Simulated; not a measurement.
# How the magnetic order of one Mn layer on Ir(001) melts

One layer of Mn on Ir(001), with two substrate layers in the cell. Classical Heisenberg spins (768 of them), simulated by Monte Carlo with exchange couplings computed with PBE.

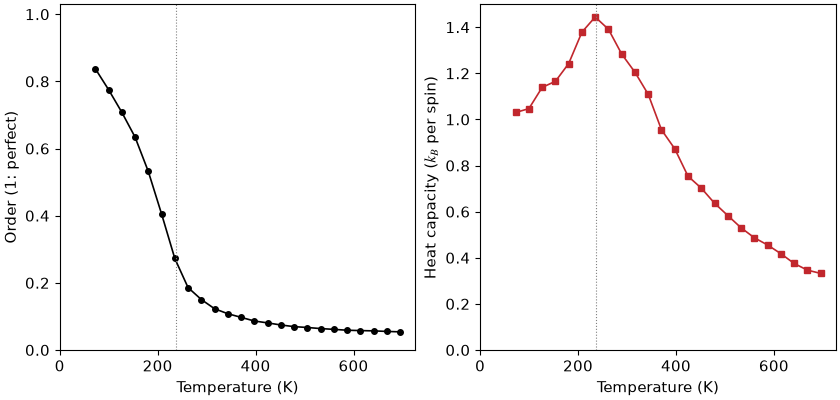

The heat capacity peaks near 237 K, where the antiferromagnetic order breaks down; the grid of temperatures makes this uncertain by some 27 K. Mean-field theory with the same couplings puts the transition at 612 K, about 160 % higher, because it leaves out the fluctuations of neighbouring spins. Couplings and temperature belong to the order that was computed; the real material may order differently. Above the peak a little order remains because the simulated piece of crystal is finite, and the scatter of the points is statistical. Towards low temperature the heat capacity tends to one k_B per spin, not to zero: the spins are classical vectors. In a single layer without magnetic anisotropy thermal spin waves destroy long-range order at any temperature above zero, so this crossover belongs to the finite simulation cell.

This is a model film: the layers stand at the distances of touching spheres on the lattice of the substrate and weren't relaxed.

The run (SCF, exchange couplings and bands, from a saved state, PBE, spin-polarised, MnIr2, 6 atoms, k-mesh 6×12×1, cutoff 420 eV) took 7.7 min on 4 threads of Arm Neoverse V1, shared host. The earlier runs whose files it reads are not counted.
